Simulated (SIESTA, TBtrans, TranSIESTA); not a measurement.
## 11 atomic layers of GaP(001), P-terminated, between Al(100) leads (relaxed at zero bias, lead layers held): electron transport

Which level of theory is enough for the transmission of 11 atomic layers of GaP(001), P-terminated, between Al(100) leads (relaxed at zero bias, lead layers held)? The current runs along the third cell vector; the first and last atoms are layers of the leads.

Main program and level: SIESTA 5.4.2, TranSIESTA 5.4.2 and TBtrans 5.4.2; PBE, numerical atomic orbitals (DZP), PseudoDojo norm-conserving files converted to PSML; other levels are named step by step, in the first sound run; inputs show where later runs differ.

### 1. Starting point

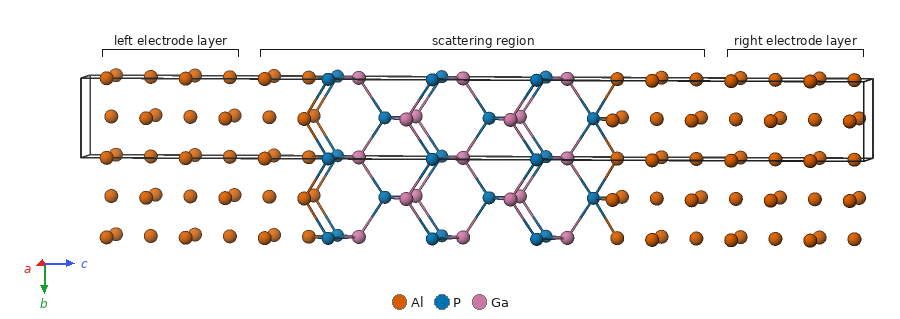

The cell as given, from the side, with the c axis across the page (aluminium orange, phosphorus blue, gallium pink). 1×2×1 cells are drawn. Some periodic images of atoms are drawn too.

The cell holds 37 atoms: 26 Al, 6 P and 5 Ga. Its edges and angles: a = 4.040 Å, b = 4.040 Å, c = 39.998 Å, α = 90.0°, β = 90.0°, γ = 90.0°. Regions: left electrode layer, 8 atoms (8 Al); scattering region, 21 atoms (10 Al, 6 P and 5 Ga); right electrode layer, 8 atoms (8 Al). The structure's axis is c.

### 2. Relaxing the channel

Contact distances set the coupling to the leads, so they are relaxed before any transport step; the lead layers are held so that they stay copies of the electrode cell.

RELAX.fdf

```
SystemLabel RELAX
NumberOfAtoms 37
NumberOfSpecies 3
%block ChemicalSpeciesLabel
  1 13 Al
  2 15 P
  3 31 Ga
%endblock ChemicalSpeciesLabel
LatticeConstant 1.0 Ang
%block LatticeVectors
  4.040000 0.000000 0.000000
  0.000000 4.040000 0.000000
  0.000000 0.000000 39.997954
%endblock LatticeVectors
AtomicCoordinatesFormat Ang
%block AtomicCoordinatesAndAtomicSpecies
  0.000000 0.000000 1.010000 1
  2.020000 2.020000 1.010000 1
  2.020000 0.000000 3.030000 1
  0.000000 2.020000 3.030000 1
  0.000000 0.000000 5.050000 1
  2.020000 2.020000 5.050000 1
  2.020000 0.000000 7.070000 1
  0.000000 2.020000 7.070000 1
  0.000000 0.000000 9.090000 1
  2.020000 2.020000 9.090000 1
  2.020000 0.000000 11.110000 1
  0.000000 2.020000 11.110000 1
  0.000000 0.000000 12.330328 2
  2.020000 0.000000 13.662058 3
  2.020000 2.020000 14.993788 2
  0.000000 2.020000 16.325517 3
  0.000000 0.000000 17.657247 2
  2.020000 0.000000 18.988977 3
  2.020000 2.020000 20.320707 2
  0.000000 2.020000 21.652437 3
  0.000000 0.000000 22.984167 2
  2.020000 0.000000 24.315897 3
  2.020000 2.020000 25.647627 2
  2.020000 0.000000 26.867954 1
  0.000000 2.020000 26.867954 1
  0.000000 0.000000 28.887954 1
  2.020000 2.020000 28.887954 1
  2.020000 0.000000 30.907954 1
  0.000000 2.020000 30.907954 1
  0.000000 0.000000 32.927954 1
  2.020000 2.020000 32.927954 1
  2.020000 0.000000 34.947954 1
  0.000000 2.020000 34.947954 1
  0.000000 0.000000 36.967954 1
  2.020000 2.020000 36.967954 1
  2.020000 0.000000 38.987954 1
  0.000000 2.020000 38.987954 1
%endblock AtomicCoordinatesAndAtomicSpecies
XC.Functional GGA
XC.Authors PBE
PAO.BasisSize DZP
PAO.EnergyShift 0.01 Ry
PAO.SplitNorm 0.15
Mesh.Cutoff 250 Ry
ElectronicTemperature 800 K
Spin non-polarized
MaxSCFIterations 70
SCF.MustConverge true
SCF.DM.Tolerance 0.001
SCF.H.Tolerance 0.01 eV
SCF.Mixer.Method Pulay
SCF.Mixer.Weight 0.05
SCF.Mixer.History 10
WriteMullikenPop 1
%block kgrid.MonkhorstPack
  4 0 0 0.0
  0 4 0 0.0
  0 0 1 0.0
%endblock kgrid.MonkhorstPack
Diag.ParallelOverK true
MD.TypeOfRun Broyden
MD.Steps 16
MD.MaxForceTol 0.08 eV/Ang
MD.MaxDispl 0.15 Ang
Geometry.Must.Converge false
WriteForces true
WriteMDXmol true
%block Geometry.Constraints
  atom [1 -- 8]
  atom [30 -- 37]
%endblock Geometry.Constraints
```

Started as:

```bash
> OMP_NUM_THREADS=1 mpirun -n 4 siesta RELAX.fdf > relax.out
```

What it wrote:

```text
[set-up: chosen lines alone; mixer, timer, moment and ruler lines and repeats of a warning are left out throughout]
                           *  WELCOME TO SIESTA  *
reinit: Reading from file RELAX.fdf
reinit: System Label: RELAX
Semicore shell(s) with 10 electrons included in the valence for Ga
%block PAO.Basis                 # Define Basis set
# WARNING: This information might be incomplete!
Al                    2                    # Species label, number of l-shells
 n=3   0   2                         # n, l, Nzeta
   6.130      4.449
   1.000      1.000
 n=3   1   2 P   1                   # n, l, Nzeta, Polarization, NzetaPol
   7.969      5.883
   1.000      1.000
P                     2                    # Species label, number of l-shells
 n=3   0   2                         # n, l, Nzeta
   4.859      3.414
   1.000      1.000
 n=3   1   2 P   1                   # n, l, Nzeta, Polarization, NzetaPol
   6.081      4.321
   1.000      1.000
Ga                    4                    # Species label, number of l-shells
 n=4   0   2                         # n, l, Nzeta
   5.761      4.135
   1.000      1.000
 n=4   1   2                         # n, l, Nzeta
   7.969      5.866
   1.000      1.000
 n=3   2   1                         # n, l, Nzeta
   3.094
   1.000
 n=4   2   1                         # n, l, Nzeta
   7.969
   1.000
%endblock PAO.Basis
siesta: System type = bulk
initatomlists: Number of atoms, orbitals, and projectors:     37   506   666
redata: Spin configuration                          = none
redata: Mesh Cutoff                                 =   250.0000 Ry
redata: Max. number of SCF Iter                     =       70
Total number of electrons:   173.000000
siesta: k-grid: Number of k-points = 11
  [ 1 -- 8 ]
  [ 30 -- 37 ]
                        Begin Broyden opt. move =      0
Attempting to read DM from file... Failed...
InitMesh: MESH = 40 x 40 x 384 = 614400
InitMesh: Mesh cutoff (required, used) =   250.000   254.735 Ry
[...]
iscf     Eharris(eV)        E_KS(eV)     FreeEng(eV)     dDmax    Ef(eV) dHmax(eV)
   scf:    1   -12954.675541   -13124.623707   -13124.813537  1.658146 -4.557909 41.738078
   scf:    2    -9851.917211   -12185.452832   -12185.692923  0.329986 -4.079183223.421832
   scf:    3   -12943.619705   -13155.925738   -13156.117163  0.323005 -4.394795 23.538251
   scf:    4   -13170.577359   -13165.507865   -13165.705145  0.014672 -4.327862 11.160241
   scf:    5   -13167.591513   -13167.294601   -13167.496488  0.019177 -4.268686  2.980269
   scf:    6   -13167.686336   -13167.518034   -13167.719842  0.012310 -4.269469  3.468868
   scf:    7   -13167.637637   -13167.601622   -13167.803754  0.006030 -4.266152  3.180364
   scf:    8   -13166.323997   -13167.351674   -13167.554478  0.039701 -4.246285  5.195895
   scf:    9   -13159.680774   -13166.012694   -13166.214020  0.039748 -4.342089  9.292209
   scf:   10   -13168.273899   -13168.073198   -13168.277024  0.017640 -4.292620  0.798905
   scf:   11   -13167.638884   -13167.950299   -13168.153995  0.009696 -4.283533  2.357718
   scf:   12   -13168.135430   -13168.067284   -13168.270963  0.004817 -4.291523  1.055190
[... 127 or more further cycles, with the geometry moves between them ...]
   scf:    3   -18095.394728   -13164.578324   -13164.760323 31.354063 -4.375657 15.593878
   scf:    4   -13160.462969   -13166.011884   -13166.193743  0.016885 -4.360628 13.587212
   scf:    5   -13170.264930   -13169.620861   -13169.802981  0.013325 -4.352634  2.195310
   scf:    6   -13169.745738   -13169.709218   -13169.891212  0.003626 -4.351120  1.162965
   scf:    7   -13169.728589   -13169.745983   -13169.928032  0.001986 -4.349589  0.397724
   scf:    8   -13169.749193   -13169.748401   -13169.930545  0.001161 -4.350841  0.147822
   scf:    9   -13169.742320   -13169.746738   -13169.928960  0.000598 -4.351301  0.257663
   scf:   10   -13169.749386   -13169.748422   -13169.930683  0.000261 -4.350989  0.109222
   scf:   11   -13169.748755   -13169.748763   -13169.931131  0.000736 -4.350762  0.043893
   scf:   12   -13169.748735   -13169.748766   -13169.931164  0.000398 -4.350825  0.033029
   scf:   13   -13169.748769   -13169.748778   -13169.931187  0.000277 -4.350850  0.012081
   scf:   14   -13169.748780   -13169.748780   -13169.931191  0.000148 -4.350847  0.006560
SCF Convergence by DM+H criterion
max |DM_out - DM_in|         :     0.0001484898
max |H_out - H_in|      (eV) :     0.0065598601
SCF cycle converged after 14 iterations
[...]
siesta: E_KS(eV) =           -13169.7488
[...]
Max    0.071709    constrained
[...]
outcoor: Relaxed atomic coordinates (Ang):
[...]
siesta: Final energy (eV):
siesta:  Band Struct. =   -2137.068134
siesta:       Kinetic =    9553.966484
siesta:       Hartree =   26828.128728
siesta:         Edftu =       0.000000
siesta:       Eso     =       0.000000
siesta:    Ext. field =       0.000000
siesta:         Exch. =   -3655.473199
siesta:         Corr. =    -298.419942
siesta:     Bulk bias =       0.000000
siesta:   Exch.-corr. =   -3953.893141
siesta:  Ion-electron =  -62375.843924
siesta:       Ion-ion =   16777.893073
siesta:       Ekinion =       0.000000
siesta: D3 dispersion =       0.000000
siesta:         Total =  -13169.748780
siesta:         Fermi =      -4.350847
[...]
WARNING: BASIS_ENTHALPY and BASIS_HARRIS_ENTHALPY files are deprecated. They will be removed in future releases.
[...]
Job completed
Job completed
```

Run time: 14 min. Hardware: 4 MPI ranks of Arm Neoverse V2, shared host; peak memory 1.8 GiB.

Step by step:

```
step  energy less that of the first step (eV)
   1                                   0.0000
   2                                  -0.6645
   3                                  -1.4296
   4                                  -1.4724
   5                                  -1.5865
   6                                  -1.6065
   7                                  -1.6385
   8                                  -1.6493
```

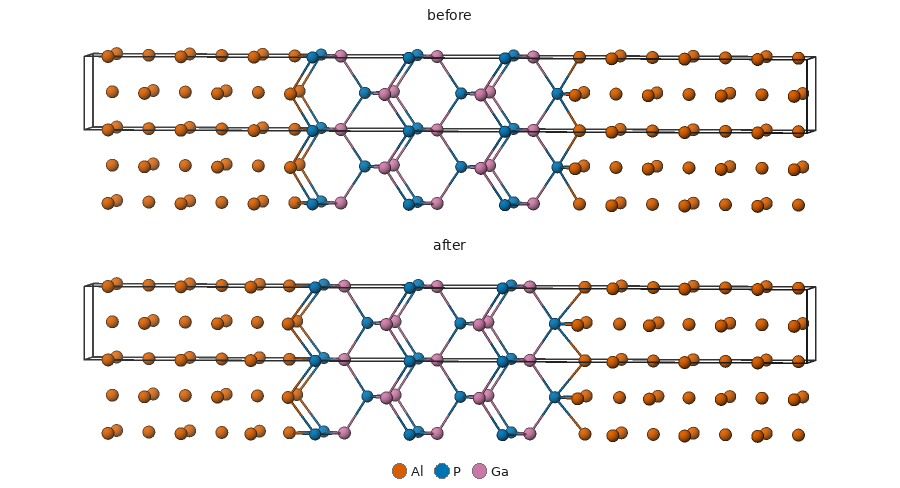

Before and after, at one scale.

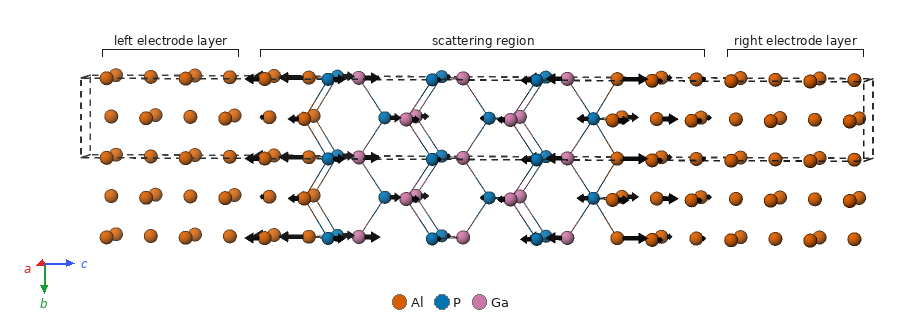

Displacements in the relaxation, exaggerated; the longest in the cell stands for 0.30 Å. 1×2×1 cells are drawn. Some periodic images of atoms are drawn too.

The atoms that moved most (Å):

```
atom     dx     dy      dz  length
Al24  0.000  0.000   0.303   0.303
Al11  0.000  0.000  -0.298   0.298
Al27  0.000  0.000   0.195   0.195
Ga14  0.000  0.000   0.195   0.195
Ga22  0.000  0.000  -0.193   0.193
 Al9  0.000  0.000  -0.176   0.176
 P13  0.000  0.000   0.145   0.145
 P23  0.000  0.000  -0.141   0.141
```

Final coordinates:

```cif
data_structure
_symmetry_space_group_name_H-M 'P 1'
_symmetry_Int_Tables_number 1
_cell_length_a 4.0400
_cell_length_b 4.0400
_cell_length_c 39.9980
_cell_angle_alpha 90.000
_cell_angle_beta 90.000
_cell_angle_gamma 90.000
_cell_volume 652.83
loop_
_atom_site_label
_atom_site_type_symbol
_atom_site_fract_x
_atom_site_fract_y
_atom_site_fract_z
_atom_site_occupancy
Al1 Al 0.00000 0.00000 0.02525 1
Al2 Al 0.50000 0.50000 0.02525 1
Al3 Al 0.50000 0.00000 0.07575 1
Al4 Al 0.00000 0.50000 0.07575 1
Al5 Al 0.00000 0.00000 0.12626 1
Al6 Al 0.50000 0.50000 0.12626 1
Al7 Al 0.50000 0.00000 0.17676 1
Al8 Al 0.00000 0.50000 0.17676 1
Al9 Al 0.00000 0.00000 0.22287 1
Al10 Al 0.50000 0.50000 0.22598 1
Al11 Al 0.50000 0.00000 0.27031 1
Al12 Al 0.00000 0.50000 0.27447 1
P13 P 0.00000 0.00000 0.31191 1
Ga14 Ga 0.50000 0.00000 0.34643 1
P15 P 0.50000 0.50000 0.37824 1
Ga16 Ga 0.00000 0.50000 0.41053 1
P17 P 0.00000 0.00000 0.44266 1
Ga18 Ga 0.50000 0.00000 0.47474 1
P19 P 0.50000 0.50000 0.50684 1
Ga20 Ga 0.00000 0.50000 0.53897 1
P21 P 0.00000 0.00000 0.57127 1
Ga22 Ga 0.50000 0.00000 0.60310 1
P23 P 0.50000 0.50000 0.63771 1
Al24 Al 0.50000 0.00000 0.67932 1
Al25 Al 0.00000 0.50000 0.67514 1
Al26 Al 0.00000 0.00000 0.72383 1
Al27 Al 0.50000 0.50000 0.72710 1
Al28 Al 0.50000 0.00000 0.77394 1
Al29 Al 0.00000 0.50000 0.77435 1
Al30 Al 0.00000 0.00000 0.82324 1
Al31 Al 0.50000 0.50000 0.82324 1
Al32 Al 0.50000 0.00000 0.87374 1
Al33 Al 0.00000 0.50000 0.87374 1
Al34 Al 0.00000 0.00000 0.92425 1
Al35 Al 0.50000 0.50000 0.92425 1
Al36 Al 0.50000 0.00000 0.97475 1
Al37 Al 0.00000 0.50000 0.97475 1
```

This step gave:

```
free energy                            : -13169.9312 eV
Fermi energy                           : -4.351 eV
orbitals                               : 506
largest force component on a free atom : 0.07171 eV/Å
geometry steps                         : 9
```

The path lists 8 of the run's 9 geometries; the energy of the last one is missing from the table. From the first geometry to the last the energy changes by -1.65 eV.

### 3. Bulk run of the lead

This step: PBE, numerical atomic orbitals (DZP), PseudoDojo norm-conserving files converted to PSML; periodic bulk run (SIESTA 5.4.2).

System of this step: principal layer of the lead. The structure is cubic, space group Fm-3m (No. 225). Conventional cell: a = 4.040 Å, b = 4.040 Å, c = 4.040 Å, α = 90.00°, β = 90.00°, γ = 90.00°. Nearest to Al lie 12 Al at 2.86 Å.

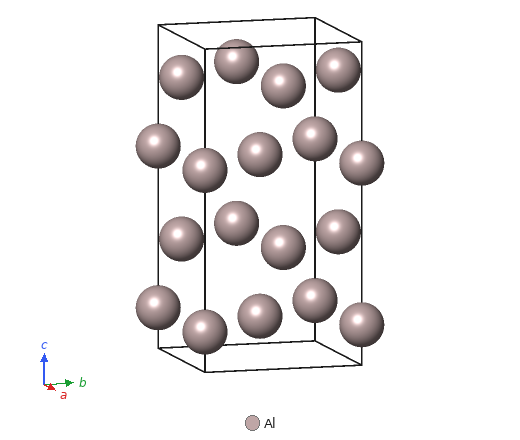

The cell of this step (aluminium light grey). Some periodic images of atoms are drawn too.

The half-infinite leads enter through self-energies, which come from the Hamiltonian of one bulk principal layer. This run also gives the lead's Fermi level, to which the junction is matched.

ELEC.fdf

```
SystemLabel ELEC
NumberOfAtoms 8
NumberOfSpecies 3
%block ChemicalSpeciesLabel
  1 13 Al
  2 15 P
  3 31 Ga
%endblock ChemicalSpeciesLabel
LatticeConstant 1.0 Ang
%block LatticeVectors
  4.040000 0.000000 0.000000
  0.000000 4.040000 0.000000
  0.000000 0.000000 8.080000
%endblock LatticeVectors
AtomicCoordinatesFormat Ang
%block AtomicCoordinatesAndAtomicSpecies
  0.000000 0.000000 1.010000 1
  2.020000 2.020000 1.010000 1
  2.020000 0.000000 3.030000 1
  0.000000 2.020000 3.030000 1
  0.000000 0.000000 5.050000 1
  2.020000 2.020000 5.050000 1
  2.020000 0.000000 7.070000 1
  0.000000 2.020000 7.070000 1
%endblock AtomicCoordinatesAndAtomicSpecies
XC.Functional GGA
XC.Authors PBE
PAO.BasisSize DZP
PAO.EnergyShift 0.01 Ry
PAO.SplitNorm 0.15
Mesh.Cutoff 250 Ry
ElectronicTemperature 300 K
Spin non-polarized
MaxSCFIterations 200
SCF.MustConverge true
SCF.DM.Tolerance 0.0001
SCF.H.Tolerance 0.001 eV
SCF.Mixer.Method Pulay
SCF.Mixer.Weight 0.05
SCF.Mixer.History 10
WriteMullikenPop 1
%block kgrid.MonkhorstPack
  6 0 0 0.0
  0 6 0 0.0
  0 0 12 0.0
%endblock kgrid.MonkhorstPack
Diag.ParallelOverK true
TS.HS.Save true
TS.DE.Save true
```

Started as:

```bash
> OMP_NUM_THREADS=1 mpirun -n 4 siesta ELEC.fdf > dzp.lead.out
```

What it wrote:

```text
[set-up: chosen lines alone; mixer, timer, moment and ruler lines and repeats of a warning are left out throughout]
                           *  WELCOME TO SIESTA  *
reinit: Reading from file ELEC.fdf
reinit: System Label: ELEC
Semicore shell(s) with 10 electrons included in the valence for Ga
%block PAO.Basis                 # Define Basis set
# WARNING: This information might be incomplete!
Al                    2                    # Species label, number of l-shells
 n=3   0   2                         # n, l, Nzeta
   6.130      4.449
   1.000      1.000
 n=3   1   2 P   1                   # n, l, Nzeta, Polarization, NzetaPol
   7.969      5.883
   1.000      1.000
P                     2                    # Species label, number of l-shells
 n=3   0   2                         # n, l, Nzeta
   4.859      3.414
   1.000      1.000
 n=3   1   2 P   1                   # n, l, Nzeta, Polarization, NzetaPol
   6.081      4.321
   1.000      1.000
Ga                    4                    # Species label, number of l-shells
 n=4   0   2                         # n, l, Nzeta
   5.761      4.135
   1.000      1.000
 n=4   1   2                         # n, l, Nzeta
   7.969      5.866
   1.000      1.000
 n=3   2   1                         # n, l, Nzeta
   3.094
   1.000
 n=4   2   1                         # n, l, Nzeta
   7.969
   1.000
%endblock PAO.Basis
siesta: System type = bulk
initatomlists: Number of atoms, orbitals, and projectors:      8   104   144
redata: Spin configuration                          = none
redata: Mesh Cutoff                                 =   250.0000 Ry
redata: Max. number of SCF Iter                     =      200
Total number of electrons:    24.000000
siesta: k-grid: Number of k-points = 240
Attempting to read DM from file... Failed...
InitMesh: MESH = 40 x 40 x 80 = 128000
InitMesh: Mesh cutoff (required, used) =   250.000   270.931 Ry
[...]
iscf     Eharris(eV)        E_KS(eV)     FreeEng(eV)     dDmax    Ef(eV) dHmax(eV)
   scf:    1     -481.147453     -503.927967     -503.934784  1.649032 -4.636095  0.067310
   scf:    2     -503.929776     -503.928872     -503.935675  0.001825 -4.638046  0.063763
   scf:    3     -503.944680     -503.936961     -503.943513  0.031350 -4.674438  0.000718
   scf:    4     -503.936961     -503.936961     -503.943513  0.000088 -4.674454  0.000393
SCF Convergence by DM+H criterion
max |DM_out - DM_in|         :     0.0000877021
max |H_out - H_in|      (eV) :     0.0003925627
SCF cycle converged after 4 iterations
[...]
siesta: E_KS(eV) =             -503.9370
[...]
Max    0.000000    constrained
[...]
siesta: Final energy (eV):
siesta:  Band Struct. =    -218.886643
siesta:       Kinetic =     184.733382
siesta:       Hartree =       0.758934
siesta:         Edftu =       0.000000
siesta:       Eso     =       0.000000
siesta:    Ext. field =       0.000000
siesta:         Exch. =    -201.165648
siesta:         Corr. =     -34.619771
siesta:     Bulk bias =       0.000000
siesta:   Exch.-corr. =    -235.785420
siesta:  Ion-electron =    -168.999287
siesta:       Ion-ion =    -284.644571
siesta:       Ekinion =       0.000000
siesta: D3 dispersion =       0.000000
siesta:         Total =    -503.936961
siesta:         Fermi =      -4.674454
[...]
WARNING: BASIS_ENTHALPY and BASIS_HARRIS_ENTHALPY files are deprecated. They will be removed in future releases.
[...]
Mulliken Atomic Populations:
Atom #   charge [q] valence [e]  Species
     1     0.000000    3.000000  Al
     2     0.000000    3.000000  Al
     3     0.000000    3.000000  Al
     4    -0.000000    3.000000  Al
     5     0.000000    3.000000  Al
     6    -0.000000    3.000000  Al
     7    -0.000000    3.000000  Al
     8    -0.000000    3.000000  Al
--------------------
 Total     0.000000
[...]
Job completed
Job completed
```

The job ended after 14 s (4 MPI ranks; peak memory 0.9 GiB).

Numbers from this step:

| Quantity | Value |
| --- | --- |
| free energy | -503.9435 eV |
| Fermi energy | -4.674 eV |
| orbitals | 104 |
| largest coupling past the next principal layer | 0 eV |

SIESTA lists orbital radii in bohr. The longest on the lead's atoms, 7.97 bohr, is 4.22 Å, so two such orbitals overlap up to 8.43 Å; the nearest atoms of layers two apart are 10.30 Å apart. The projectors of the pseudopotentials let the Hamiltonian reach a little farther than the overlap.

A principal layer may touch only the next one. The stored Hamiltonian has no element past the next layer.

(Part 1 of 4 ends here.)

[Logs are printed without paths, hosts, clocks, repeated set-up lines and the standing remarks that a program may print on its own settings, such as how far it seeks lower states.]

[Hosts, paths, dates, database ids (printed as entryN), source tags and the programs' standing remarks are cut or masked in the printed files.]

[The hand estimate by Mott's formula is printed only where it lies within 25 % of the full integral.]
